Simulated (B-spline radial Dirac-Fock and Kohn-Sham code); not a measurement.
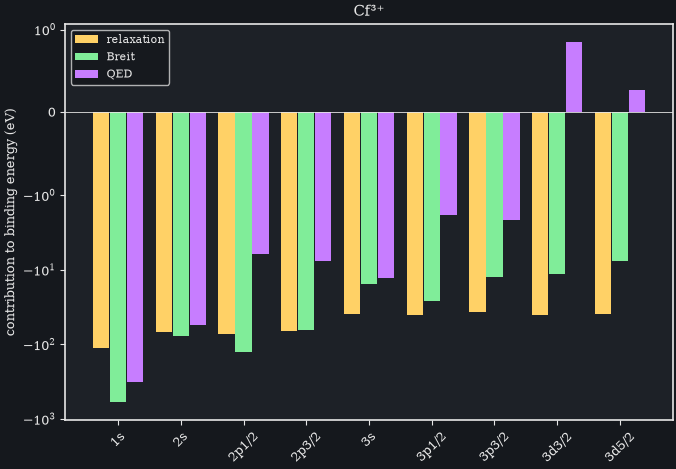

**Figure.** Bars give the relaxation, Breit and QED contributions (eV) to the binding energies of the deepest subshells, counted from the Koopmans value, on an axis that is logarithmic beyond ±1 eV. System: californium in charge state +3 (Cf³⁺) in the configuration [Rn] 5f9, inside a Watson sphere of charge −3 and radius 1.8 Å that stands in for a crystal. Method: Dirac–Fock ΔSCF (average of configuration, Fermi nucleus, Breit and QED terms, no correlation) (computed with a B-spline radial code). Open shells are averaged over j.

Describe what the figure shows.

For 1s (bound by 134.95 keV) relaxation contributes −112 eV, the Breit interaction −600 eV and QED −322 eV, so Breit is the largest correction there. For 3d5/2 the three are −39.3 eV, −7.5 eV and 0.27 eV. Relaxation is largest in size for 1s.
